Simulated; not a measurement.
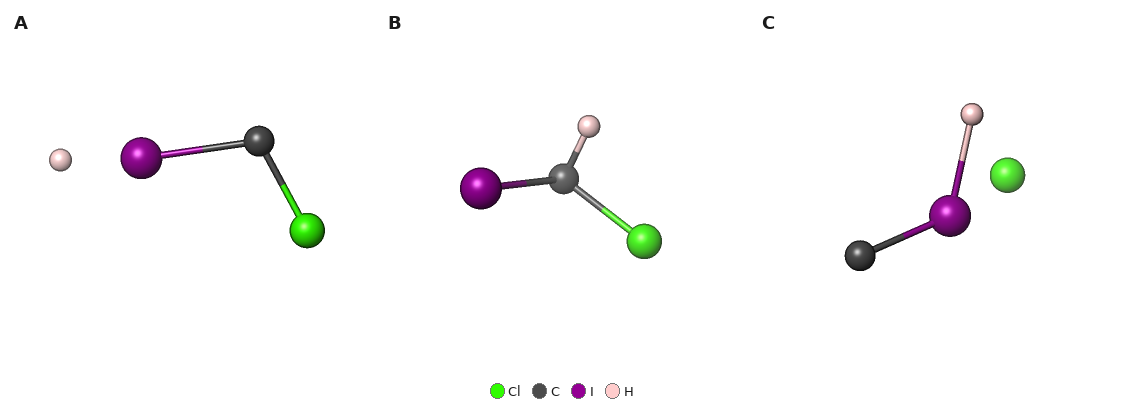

3 stationary structures of one formula. State: charge −1, singlet. Geometries: PBE-D4/def2-SVPD. Electronic energies: PBE-D4/def2-SVPD, without zero-point energy. No frequency run is at hand to confirm each as a minimum.

**Which structure is the most stable?**

B is lowest (C1); A lies 3.159 eV above it (C1), C lies 4.102 eV above it (C1).

Time and hardware: 3 timed runs behind this (inputs of 4 atoms) took 10 to 16 s of wall time each, on 2 threads of Arm Neoverse V2. The hosts were shared with other jobs. The program was a development build.
